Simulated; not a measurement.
GeH₂F₄: several calculations on one system

Part 1: Relaxation

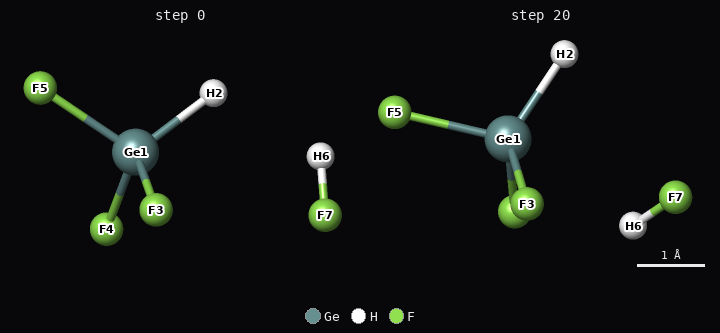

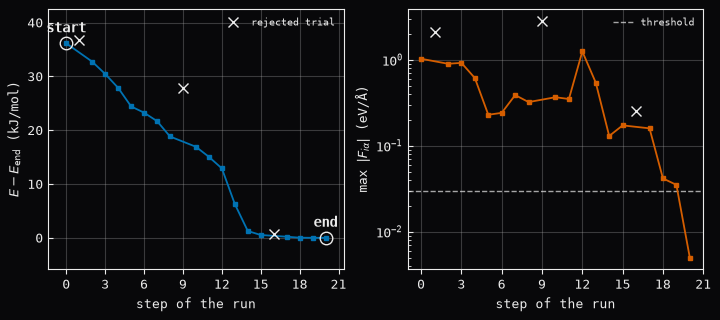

First and last geometry of a relaxation of GeH₂F₄, with the history of the run. Style: ball-and-stick. Shown at a tilt.

The run was meant to prepare an end point of a later path (reaction) calculation, from a guessed geometry; whether the relaxed structure still is that end point isn't judged here.

The calculation used RKS BLYP-D4/def2-SVP.

The input:
```yaml
crystal:
  periodic: [false, false, false]
  atoms:
    - { symbol: Ge, position_ang: [-0.744883, 0.047887, 0.268599] }
    - { symbol: H, position_ang: [0.597347, 0.022911, 0.982803] }
    - { symbol: F, position_ang: [-1.067528, -1.416557, -0.604859] }
    - { symbol: F, position_ang: [-0.883262, 1.381684, -0.835305] }
    - { symbol: F, position_ang: [-2.045455, 0.232413, 1.410831] }
    - { symbol: H, position_ang: [2.138978, -0.017175, -0.172259] }
    - { symbol: F, position_ang: [2.004604, -0.251163, -1.049809] }
basis:
  gaussian: { orbitals: def2-SVP }
hamiltonian:
  xc: blyp
  dispersion: d4
relax:
  f_tol: 0.03
  max_steps: 50
```

Launched with:
```bash
dft run input.yaml --threads 2 --pin off --max-ram 3072MiB --backend cpu --events-out ev --progress --plain --runs-dir out
```

Q: Read the history and describe the run.

A: It converged. The energy falls by 36.1 kJ/mol in 17 accepted moves (20 points after the start). The largest force component goes from 1 to 0.005 eV/Å. The line search rejected the trial steps at points 1, 9, 16 of the run, counted from 0. The atom that moves furthest after the best rigid fit is H6 (1.28 Å). Largest moves by element: H 1.28 Å, F 0.77 Å, Ge 0.28 Å. Some distances before and after: Ge1–F7 3.064 → 2.740 Å, Ge1–F4 1.737 → 1.773 Å, H6–F7 0.918 → 0.949 Å, Ge1–H2 1.521 → 1.528 Å. Bond angles that change, for instance: H2–Ge1–F3 112.7° → 116.4°, F4–Ge1–F5 106.0° → 102.7°. Cost: 17 s on 2 threads of Intel(R) Xeon(R) 6975P-C (Granite Rapids), on a shared host, peak memory 0.15 GiB.

Part 2: Relaxation

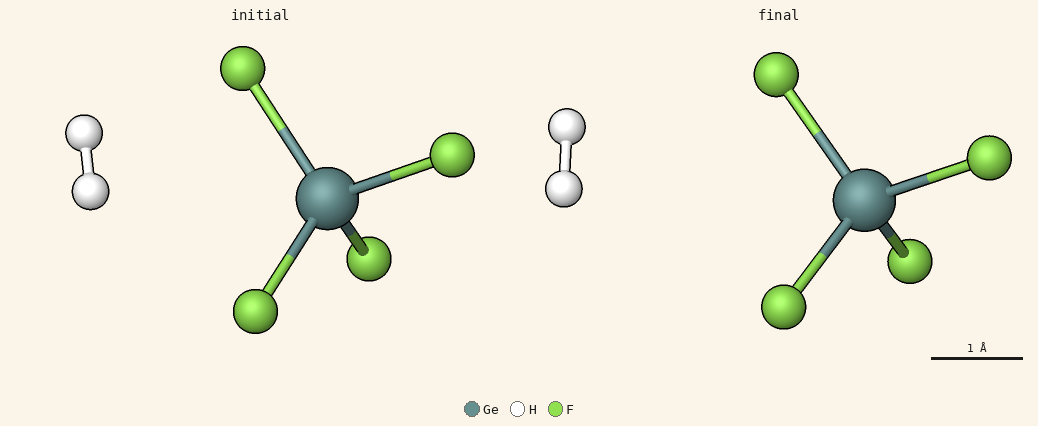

The structure of GeH2F4 before (left) and after (right) a relaxation, at one scale.

Style: ball-and-stick. Shown from a free direction.

The run was meant to prepare an end point of a later path (reaction) calculation, from a guessed geometry; whether the relaxed structure still is that end point isn't judged here.

Method: RKS BLYP-D4/def2-SVP.

Input
```yaml
crystal:
  periodic: [false, false, false]
  atoms:
    - { symbol: Ge, position_ang: [-0.625699, -0.003395, -0.486528] }
    - { symbol: H, position_ang: [1.359992, 0.042463, 1.514245] }
    - { symbol: F, position_ang: [-1.424378, -1.449964, -0.987194] }
    - { symbol: F, position_ang: [-1.315389, 1.38395, -1.24853] }
    - { symbol: F, position_ang: [-0.880909, 0.166756, 1.215295] }
    - { symbol: H, position_ang: [1.847821, -0.026592, 1.011112] }
    - { symbol: F, position_ang: [1.038361, -0.113218, -1.0184] }
basis:
  gaussian: { orbitals: def2-SVP }
hamiltonian:
  xc: blyp
  dispersion: d4
relax:
  f_tol: 0.03
  max_steps: 50
```

Command:
```bash
dft run input.yaml --threads 2 --pin off --max-ram 3072MiB --backend cpu --events-out ev --progress --plain --runs-dir out
```

### What changed between the two?

After 7 geometry steps the energy has fallen by 4.82 kcal/mol. Largest force component: 2 eV/Å at the start, 0.0023 eV/Å at the end. The atom that moves furthest after the best rigid fit is H2 (0.55 Å). Largest moves by element: H 0.55 Å, F 0.25 Å, Ge 0.22 Å. Near-neighbour distances that change, for instance: H2–H6 0.704 → 0.766 Å, Ge1–F7 1.750 → 1.727 Å. Bond angles that change, for instance: F5–Ge1–F7 116.5° → 110.4°.

Part 3: Path

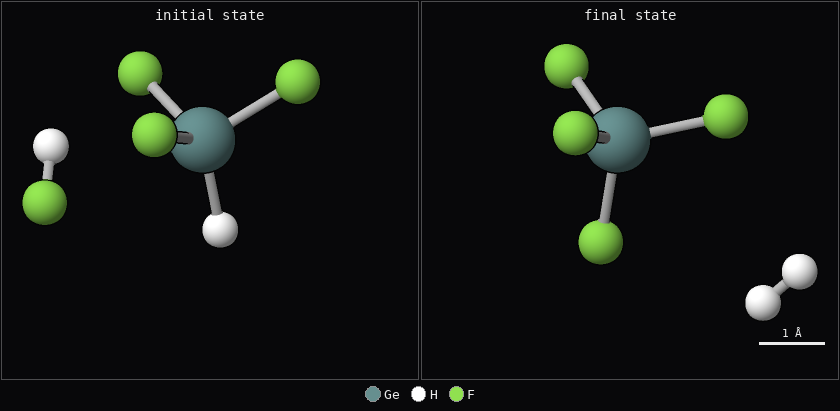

The two relaxed end points of a path for GeH2F4. Style: ball-and-stick. Shown at a tilt.

Level of theory: RKS BLYP-D4/def2-SVP.

Run with 5 movable images; climbing image; force threshold 0.05 eV/Å; iteration limit 60.

Start:
```xyz
7

Ge   -0.5928   -0.0754    0.4139
H     0.3395   -0.3040    1.6033
F    -0.9205   -1.4557   -0.5842
F    -0.0784    1.2246   -0.6769
F    -2.1525    0.4767    0.9565
H     1.4935    0.4518   -1.0396
F     1.9111   -0.3181   -0.6730
```

End:
```xyz
7

Ge   -0.7355   -0.0228   -0.6898
H     1.6049    0.1212    2.0231
F    -1.5520   -1.4762   -1.1375
F    -1.3598    1.3000   -1.6064
F    -0.9934    0.2795    0.9906
H     2.0845   -0.0065    1.4398
F     0.9512   -0.1951   -1.0198
```

### Predict the minimum-energy path and its barrier.

The highest point, image 3, lies 1.60 eV above the start and 1.66 eV above the end; the end is at −0.05 eV relative to the start. Breaking: Ge1–H2 (1.53 → 1.82 at the top → 3.59 Å), H6–F7 (0.95 → 1.25 at the top → 2.71 Å). Forming: Ge1–F7 (2.74 → 1.96 at the top → 1.73 Å), H2–H6 (2.98 → 0.98 at the top → 0.77 Å). The band converged in 12 iterations. The largest component of the band force went from 64 to 0.044 eV/Å. The climbing image converged on the top of the path. Its vibrational analysis gives one imaginary mode (1070i cm⁻¹), as a transition state must have.

Energies of the converged images:

| image | path (Å) | E (eV) |
| --- | --- | --- |
| 0 | 0.00 | 0.000 |
| 1 | 0.99 | 0.202 |
| 2 | 1.98 | 0.390 |
| 3 | 2.97 | 1.605 |
| 4 | 3.75 | 0.549 |
| 5 | 4.52 | 0.056 |
| 6 | 5.30 | -0.054 |

The geometry at the top of the path:

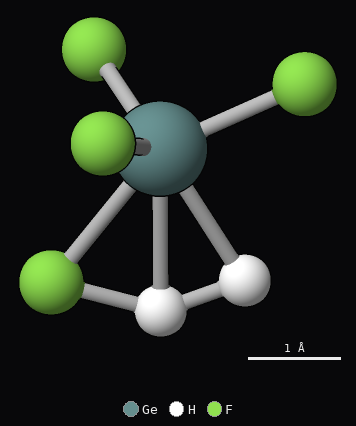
